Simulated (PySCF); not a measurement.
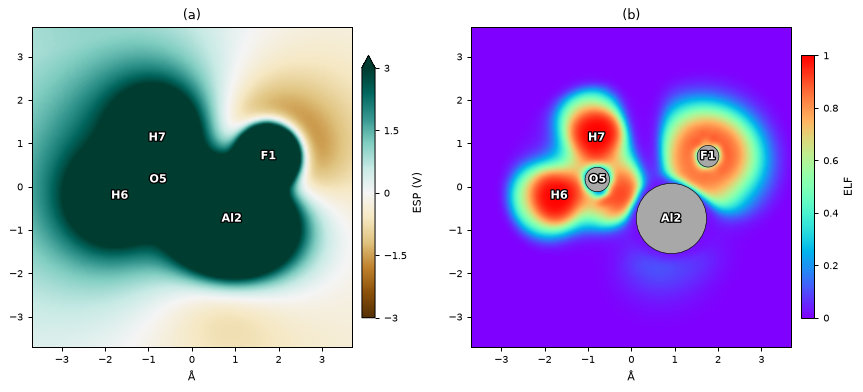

*AlF₃H₂O. (a) molecular electrostatic potential; (b) electron localisation function on the plane of atoms Al2, O5 and H7. Grey discs cover the atomic cores in the ELF map.*

Geometry: PBE0-D3(BJ)/def2-SVPD.

Method: wB97M-D3(BJ)/def2-TZVPD, SCF density, gas phase in PySCF 2.14.0.

Input file:

```
{"job": {"kind": "inter", "xc": "wB97M-D3(BJ)", "basis": "def2-TZVPD", "pairs": false}, "charge": 0, "multiplicity": 1, "parts": [{"atoms": "0-3", "charge": 0, "multiplicity": 1}, {"atoms": "4-6", "charge": 0, "multiplicity": 1}]}
F     -0.557238     0.665603    -1.441801
Al     0.357264    -0.122499    -0.276625
F      1.603113     0.727863     0.444099
F     -0.364922    -1.297471     0.668547
O      1.279149    -1.192706    -1.593253
H      1.935593    -1.882962    -1.464172
H      1.131943    -1.010463    -2.527900
```

Run with:

```sh
OMP_NUM_THREADS=1 python cluster_run.py task.json out
```

### Read the bonding off the picture.

Atoms in the plane: F, Al, O and H. Al–F (1.68 Å): the ELF peaks at about 0.85 in the valence shell of F, 0.5 Å from its nucleus, and is about 0.40 at the midpoint. Al–O (1.93 Å): the ELF peaks at about 0.90 in the valence shell of O, 0.6 Å from its nucleus, and is about 0.55 at the midpoint. O–H (0.96 Å): the ELF climbs to about 1 towards the hydrogen, as it does in any bond to H; a covalent bond by its length. The ELF also peaks beside F1, away from the bonds: lone-pair regions. Outside the dense part of the molecule the potential is most negative (−1.6 V) near F1.

Time and hardware: the PySCF run behind this (7 atoms in its input) took 42 s of wall time on one thread of Intel Xeon Platinum 8488C, with a peak memory of 0.89 GiB. The host was shared, so the time is rough.
